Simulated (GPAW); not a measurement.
# Screening of a field by 1T-NbSSe monolayer, part 2 of 2

Aim: the dipole that a field along the normal induces in 1T-NbSSe monolayer.

GPAW 26.7.0; GPAW, PAW setups; layer in a repeated cell with vacuum, relaxation of atoms and in-plane cell (the session's first sound run).

So far. Step 9 (Field on): The dipole is now 0.0370 e Å, against -0.022 in the run without a field.

### 10. In a field

Level of this step: GPAW, PAW setups; slab in vacuum (GPAW).

The input, run.py:

```python
import json
import numpy as np
from ase import Atoms
from gpaw import GPAW, PW
from gpaw.external import ConstantElectricField

slab = Atoms(
    ['Se', 'Nb', 'S'],
    positions=[
        [1.71539, 0.99038, 8.00000],
        [0.00000, -0.00000, 9.71232],
        [0.00000, 1.98077, 11.20305]],
    cell=[[3.43078, 0.0, 0.0], [-1.71539, 2.97115, 0.0], [0.0, 0.0, 19.203]],
    pbc=[True, True, False])

slab.calc = GPAW(mode=PW(400), xc='PBE', kpts={'size': (9, 9, 1), 'gamma': True},
                 occupations={'name': 'fermi-dirac', 'width': 0.05}, nbands='160%',
                 convergence={'density': 1e-05}, maxiter=200,
                 poissonsolver={'dipolelayer': 'xy'},
                 external=ConstantElectricField(0.3, [0, 0, 1]),
                 symmetry={'tolerance': 1e-3}, txt='slab.txt')
result = {}
energy = slab.get_potential_energy()
fermi = slab.calc.get_fermi_level()
v = slab.calc.get_electrostatic_potential().mean((0, 1)) - fermi
n = slab.calc.get_pseudo_density().mean((0, 1))
L = slab.cell[2, 2]
z = np.arange(len(v)) * L / len(v)
low, high = slab.positions[:, 2].min(), slab.positions[:, 2].max()
below, above = np.interp([low - 5.8, high + 5.8], z, v)
slopes = [np.interp(x, z, np.gradient(v, z)) for x in (low - 5.8, high + 5.8)]
eps = np.array([[slab.calc.get_eigenvalues(k, s) for k in range(len(slab.calc.get_ibz_k_points()))]
                for s in range(slab.calc.get_number_of_spins())]) - fermi
top, bottom = eps[eps < 0].max(), eps[eps > 0].min()
dipole = slab.get_dipole_moment()[2]
print(f'energy {energy:.4f} eV, Fermi level {fermi:.4f} eV, dipole {dipole:.5f} e A')
print(f'potential 5.8 A off the faces, from the Fermi level: lower {below:.4f} eV, upper {above:.4f} eV')
print(f'slope of the potential there: lower {slopes[0]:.5f}, upper {slopes[1]:.5f} eV/A')
print(f'nearest levels on the mesh: {top:.4f} and {bottom:.4f} eV')
print('magnetic moment', round(slab.get_magnetic_moment(), 3))
result.update(energy=energy, fermi=fermi, dipole=dipole, below=below, above=above, slopes=slopes, edges=[top, bottom],
              z=z.tolist(), v=v.tolist(), n=n.tolist(), positions=slab.positions.tolist(),
              forces=slab.get_forces(apply_constraint=False).tolist(), moments=slab.get_magnetic_moments().tolist())
json.dump(result, open('result.json', 'w'))
```

On the command line:

```bash
$ OMP_NUM_THREADS=1 OPENBLAS_NUM_THREADS=1 python run.py
```

Log:

```text
energy -20.6933 eV, Fermi level -1.1732 eV, dipole 0.06661 e A
potential 5.8 A off the faces, from the Fermi level: lower 5.7647 eV, upper 4.5821 eV
slope of the potential there: lower -0.00003, upper 0.00003 eV/A
nearest levels on the mesh: -0.0323 and 0.0153 eV
magnetic moment 0.0
```

It took 37 s on 1 thread of Arm Neoverse V2, shared host; peak memory 0.25 GiB.

The dipole is now 0.0666 e Å, against -0.022 in the run without a field.

### 11. The series

The members are put on one axis.

This step: induced dipole against applied field (GPAW 26.7.0).

The dipole along the normal by field:

| field (V/Å) | dipole along the normal (e·Å) |
| --- | --- |
| -0.200 | -0.0814 |
| -0.100 | -0.0518 |
| -0.050 | -0.0371 |
| 0.000 | -0.0222 |
| 0.050 | -0.00746 |
| 0.100 | 0.00734 |
| 0.200 | 0.0370 |
| 0.300 | 0.0666 |

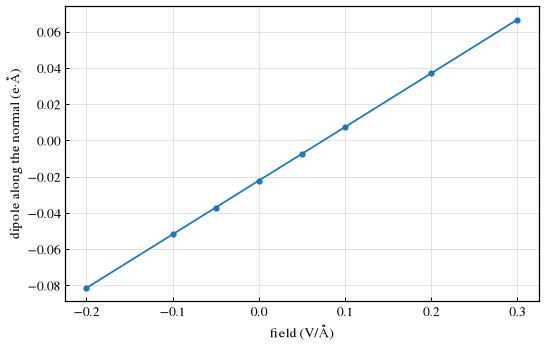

Dipole along the normal against field.

### 12. A changed run

One more run, with changed settings.

This step: GPAW, PAW setups; slab in vacuum (GPAW 26.7.0).

run.py, as its differences from that of step 10:

```diff
@@ -4,3 +4,2 @@
 from gpaw import GPAW, PW
-from gpaw.external import ConstantElectricField
 
@@ -17,5 +16,4 @@
                  occupations={'name': 'fermi-dirac', 'width': 0.05}, nbands='160%',
-                 convergence={'density': 1e-05}, maxiter=200,
+                 convergence={'density': 1e-05}, maxiter=100,
                  poissonsolver={'dipolelayer': 'xy'},
-                 external=ConstantElectricField(0.3, [0, 0, 1]),
                  symmetry={'tolerance': 1e-3}, txt='slab.txt')
@@ -29,4 +27,4 @@
 low, high = slab.positions[:, 2].min(), slab.positions[:, 2].max()
-below, above = np.interp([low - 5.8, high + 5.8], z, v)
-slopes = [np.interp(x, z, np.gradient(v, z)) for x in (low - 5.8, high + 5.8)]
+below, above = np.interp([low - 1.0, high + 1.0], z, v)
+slopes = [np.interp(x, z, np.gradient(v, z)) for x in (low - 1.0, high + 1.0)]
 eps = np.array([[slab.calc.get_eigenvalues(k, s) for k in range(len(slab.calc.get_ibz_k_points()))]
@@ -36,3 +34,3 @@
 print(f'energy {energy:.4f} eV, Fermi level {fermi:.4f} eV, dipole {dipole:.5f} e A')
-print(f'potential 5.8 A off the faces, from the Fermi level: lower {below:.4f} eV, upper {above:.4f} eV')
+print(f'potential 1.0 A off the faces, from the Fermi level: lower {below:.4f} eV, upper {above:.4f} eV')
 print(f'slope of the potential there: lower {slopes[0]:.5f}, upper {slopes[1]:.5f} eV/A')
```

Log:

```text
energy -20.6866 eV, Fermi level -1.1551 eV, dipole -0.02218 e A
potential 1.0 A off the faces, from the Fermi level: lower 2.4570 eV, upper 3.4922 eV
slope of the potential there: lower -7.58660, upper 6.02555 eV/A
nearest levels on the mesh: -0.0299 and 0.0156 eV
magnetic moment 0.0
```

Wall time 12 s (1 thread); peak memory 0.18 GiB.

The run finished. A setting was moved off its sound value on purpose, so it serves as a test and not as the result.

The fault put into the input: the potential probed 1 A off the face (probe = 1.0).

### 13. Outcome

```yaml
work_function_upper_and_lower_face: 5.344 and 4.949 eV
dipole_along_the_normal: -0.0222 e Å
induced_dipole_per_field: 0.296 e Å per V/Å
out_of_plane_polarisability_per_area_alpha_eps_0_a: 5.26 Å
```

The field induces 0.296 e Å per V/Å, a polarisable thickness α/(ε0 A) of 5.26 Å beside 3.20 Å between the outermost nuclei. A perfect conductor would give the distance between its two image planes; a dielectric of thickness t gives t(1 - 1/ε). The two faces differ by 0.40 eV, the step that the slab's dipole makes (e p/(ε0 A) gives 0.39 eV), so the dipole layer is needed. The induced dipole is linear in the field over this range. The relaxation of atoms and cell ran in a fully periodic cell without the dipole layer, so the atoms of this polar layer felt a small spurious field. The cell holds an odd number of electrons, so without spin polarisation it must come out metallic and without a moment, whatever its true state. The layer's cell and atoms come from the relaxation; spin-orbit coupling and temperature are left out.

[Logs are printed without paths, hosts, clocks, repeated set-up lines and the standing remarks that a program may print on its own settings, such as how far it seeks lower states.]

[Hosts, paths, dates, database ids (printed as entryN), source tags and the programs' standing remarks are cut or masked in the printed files.]
